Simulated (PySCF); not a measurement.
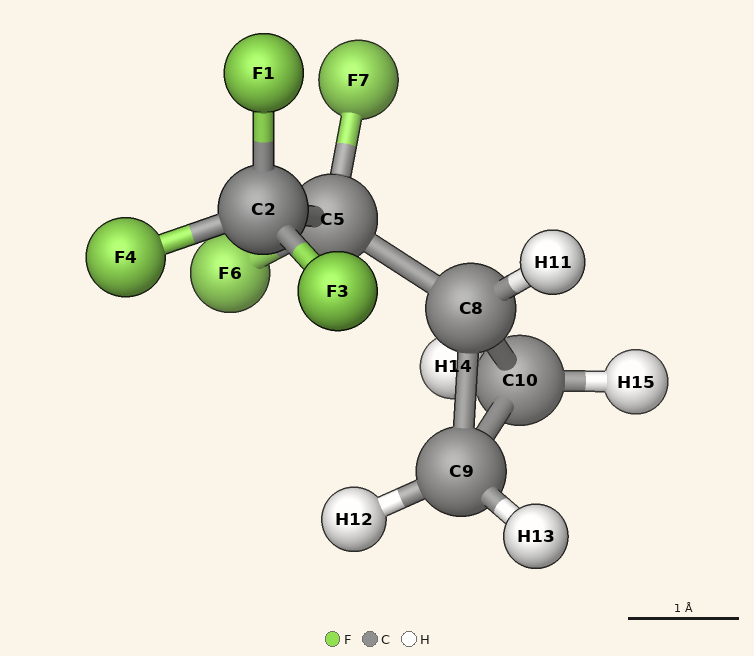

The view is orthographic, and the bar gives the scale. Geometry: an image of a reaction path computed with GFN2-xTB, not a minimum.

Reconstruct the coordinates (Å) as seen: x to the right, y up, z towards the viewer, origin at the mean of the atomic positions.

```xyz
15
C5H5F5
F   -1.18   2.15   1.80
C   -1.19   0.91   1.33
F   -0.50   0.16   2.21
F   -2.44   0.47   1.34
C   -0.55   0.82  -0.10
F   -1.49   0.33  -0.94
F   -0.31   2.09  -0.51
C    0.71   0.00  -0.11
C    0.62  -1.49  -0.27
C    1.16  -0.66  -1.39
H    1.46   0.42   0.54
H   -0.36  -1.93  -0.38
H    1.31  -2.08   0.32
H    0.54  -0.53  -2.26
H    2.22  -0.67  -1.58
```

Timing: the PBE0/pcSseg-1 NMR shielding run behind this (15 atoms in its input) took 16 s (wall time) on one thread of AMD EPYC 9R45, with a peak memory of 0.92 GiB. The host was shared with other jobs, which can slow a run.
